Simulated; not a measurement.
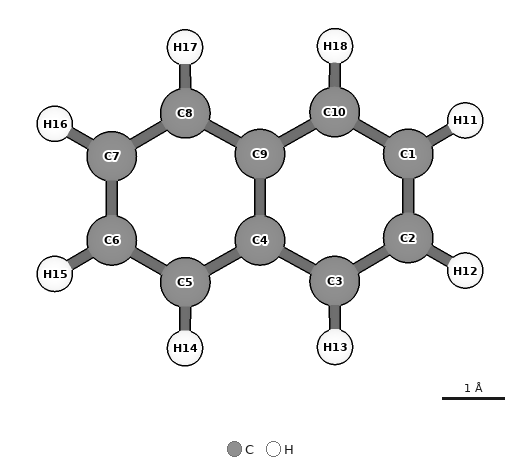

Fig. 1: The input geometry of run 1 (ball-and-stick view, seen on its broad side; atoms are numbered from 1 in the order of the input). Bond lengths as drawn: C–C 1.38 to 1.42 Å and C–H 1.08 Å.

## Two runs on C$_{10}$H$_{8}$

System: C$_{10}$H$_{8}$, charge +1, multiplicity 2.
Method of run 1: UKS PBE-D4/def2-TZVPP.

The geometry comes from this level: PBE0-D4/def2-TZVP. Text and figures count atoms from 1; the logs count them from 0 in places.

### The input, run 1
```yaml
crystal:
  periodic: [false, false, false]
  atoms:
    - { symbol: C, position_ang: [2.279422, 1.09908869, -0.04897848] }
    - { symbol: C, position_ang: [2.51736137, -0.26013764, 0.03711204] }
    - { symbol: C, position_ang: [1.44795528, -1.15795764, 0.08368663] }
    - { symbol: C, position_ang: [0.12226899, -0.69838809, 0.04420552] }
    - { symbol: C, position_ang: [-0.96853231, -1.58059751, 0.08966205] }
    - { symbol: C, position_ang: [-2.27939735, -1.09908436, 0.04895616] }
    - { symbol: C, position_ang: [-2.51733724, 0.26014544, -0.03707797] }
    - { symbol: C, position_ang: [-1.44793099, 1.15796385, -0.08367701] }
    - { symbol: C, position_ang: [-0.12224461, 0.69839397, -0.04420248] }
    - { symbol: C, position_ang: [0.9685567, 1.58060306, -0.08966471] }
    - { symbol: H, position_ang: [3.10770166, 1.79612853, -0.08523468] }
    - { symbol: H, position_ang: [3.53322045, -0.63464165, 0.06878912] }
    - { symbol: H, position_ang: [1.63960231, -2.22344398, 0.15113418] }
    - { symbol: H, position_ang: [-0.78683743, -2.64782431, 0.15713654] }
    - { symbol: H, position_ang: [-3.10767615, -1.79613002, 0.08511906] }
    - { symbol: H, position_ang: [-3.53319673, 0.63465307, -0.06869786] }
    - { symbol: H, position_ang: [-1.63957792, 2.22344926, -0.15113977] }
    - { symbol: H, position_ang: [0.78686196, 2.64782931, -0.15714831] }
magnetization:
  spin_polarized: true
  initial_magnetization: 1
total_charge: 1
basis:
  gaussian: { orbitals: def2-TZVPP }
hamiltonian:
  xc: pbe
  dispersion: d4
```

Launched with:
```bash
dft run input.yaml --threads 8 --pin off --max-ram 22528MiB --backend cpu --events-out ev --progress --plain --runs-dir out
```

Hardware: 8 threads of Intel Xeon @ 2.50GHz (Skylake/Cascade Lake), 189 GiB of memory available, shared host.

### Output (run 1)
```
Engine: dft, x86_64-unknown-linux-gnu
Functional definition: PBE
  parameter kappa = 0.804
  parameter beta = 0.06672455060314922
  exchange = pbe_x(kappa = kappa, mu = beta*pi^2/3)
  correlation = pbe_c(beta = beta)
2272 factors; their error is unknown
mean field evaluation 1: about -10459.0161 eV, gradient 6.8e1 eV
mean field evaluation 2: about -10428.0472 eV, gradient 1.0e2 eV
mean field evaluation 4: about -10481.9196 eV, gradient 1.4e1 eV
mean field evaluation 8: about -10482.8859 eV, gradient 1.2e-1 eV
mean field evaluation 16: about -10482.8052 eV, gradient 2.6e-3 eV
mean field -10482.80518326 eV, -385.2359849844 hartree, gradient 7.4e-5 eV, S^2 0.755236; 1 other end points of the search recorded, 0 dependent functions left out
reference -10482.80523095 eV, -385.2359867367 hartree; 34, 33 occupied and 388, 389 virtual orbitals, 2272 factors
Total energy: -10483.35566681 eV, -385.2562148817 hartree
```

Run 2 used a changed input.

### The two runs side by side

| quantity | run 1 | run 2 |
| --- | --- | --- |
| outcome | converged | converged |
| total energy (hartree) | −385.256215 | −385.290250 |
| ⟨S²⟩ | 0.755 | 0.768 |
| basis functions | 422 | 422 |
| wall time (shared host) | 22 s | 34 s |

Which change of the input explains these differences?

The change (lines with − go, lines with + come):
```diff
-  xc: pbe
+  xc: pbe0
```

The total energies belong to different methods, so their difference says nothing on which is more stable or more accurate. The functional changes from PBE to PBE0. On the same kind of shared host run 2 took about 1.5 times as long.

### Output (run 2)
```
Engine: dft, x86_64-unknown-linux-gnu
Functional definition: PBE0
  parameter a = 0.25
  parameter kappa = 0.804
  parameter beta = 0.06672455060314922
  exchange = (1 - a)*pbe_x(kappa = kappa, mu = beta*pi^2/3) + a*exact_x
  correlation = pbe_c(beta = beta)
2272 factors; their error is unknown
mean field evaluation 1: about -10468.5532 eV, gradient 5.5e1 eV
mean field evaluation 2: about -10465.3939 eV, gradient 6.1e1 eV
mean field evaluation 4: about -10483.7009 eV, gradient 5.1e0 eV
mean field evaluation 8: about -10483.8139 eV, gradient 6.2e-1 eV
mean field evaluation 16: about -10483.8152 eV, gradient 1.2e-3 eV
mean field -10483.81518247 eV, -385.2731017705 hartree, gradient 1.7e-5 eV, S^2 0.767691; 2 other end points of the search recorded, 0 dependent functions left out
reference -10483.81521852 eV, -385.2731030955 hartree; 34, 33 occupied and 388, 389 virtual orbitals, 2272 factors
Total energy: -10484.28180002 eV, -385.2902496492 hartree
```
